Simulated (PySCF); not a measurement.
System: C₃H₁₂OSi₂.

```yaml
atoms:
  - { symbol: C, position_ang: [-1.8118, 0.9766, 0.4567] }
  - { symbol: C, position_ang: [-1.6075, -0.0345, -0.6667] }
  - { symbol: Si, position_ang: [-0.4317, -1.4598, -0.2003] }
  - { symbol: C, position_ang: [1.2750, -0.7884, 0.3006] }
  - { symbol: Si, position_ang: [2.1999, 0.2300, -1.0147] }
  - { symbol: O, position_ang: [1.3019, 1.4523, -1.6032] }
  - { symbol: H, position_ang: [-2.4794, 1.7800, 0.1462] }
  - { symbol: H, position_ang: [-2.2479, 0.4941, 1.3291] }
  - { symbol: H, position_ang: [-0.8651, 1.4216, 0.7587] }
  - { symbol: H, position_ang: [-1.2236, 0.4805, -1.5481] }
  - { symbol: H, position_ang: [-2.5787, -0.4431, -0.9501] }
  - { symbol: H, position_ang: [-1.0138, -2.1944, 0.9367] }
  - { symbol: H, position_ang: [-0.3080, -2.3675, -1.3472] }
  - { symbol: H, position_ang: [1.9030, -1.6329, 0.5804] }
  - { symbol: H, position_ang: [1.1687, -0.1912, 1.2084] }
  - { symbol: H, position_ang: [3.4210, 0.7734, -0.4040] }
  - { symbol: H, position_ang: [2.4743, -0.5329, -2.2242] }
  - { symbol: H, position_ang: [0.8152, 2.0425, -1.0347] }
```

Geometry: GFN2-xTB.

The calculation used PBE0/pcSseg-1, SCF density, gas phase, non-relativistic in PySCF.

### Predict the electron density and electron localisation function between the atoms.

Si–O (1.63 Å): ρ at the midpoint is about 1.2 e/Å³; the ELF peaks at about 0.85 between the atoms; a polar covalent bond.
C–Si (1.90 Å): ρ is about 0.9 e/Å³ halfway; the ELF peaks at about 0.95 between the atoms; localised, covalent bonding.
C–H (1.09 Å): ρ at the midpoint is about 2 e/Å³; the ELF climbs to about 1 towards the hydrogen, as it does in any bond to H; an ordinary covalent bond to hydrogen.

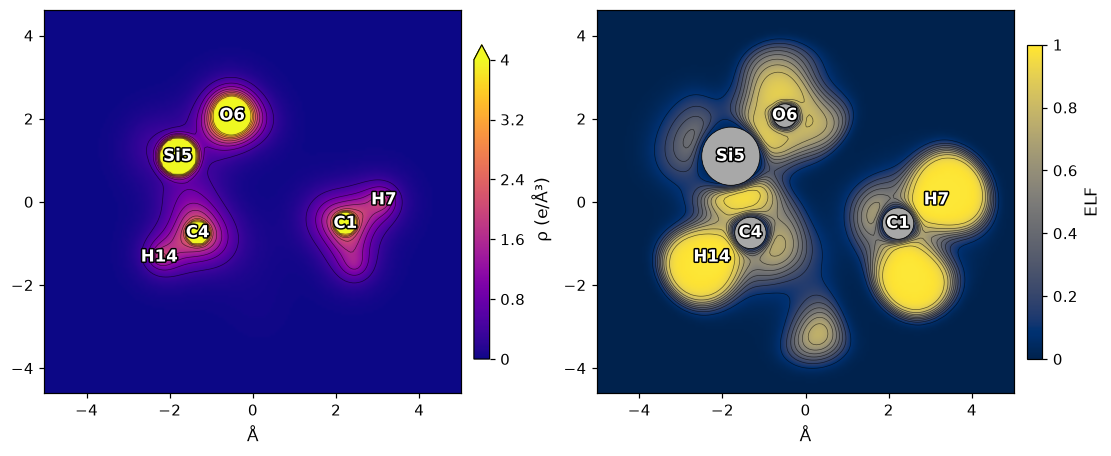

Computed electron density and electron localisation function on the plane of atoms C4, Si5 and O6, in this order. Grey discs cover the atomic cores in the ELF map. 

The PBE0/pcSseg-1 NMR shielding run behind this (18 atoms in its input) took 58 s of wall time on one thread of Arm Neoverse N1, with a peak memory of 0.81 GiB. The host was shared with other jobs.
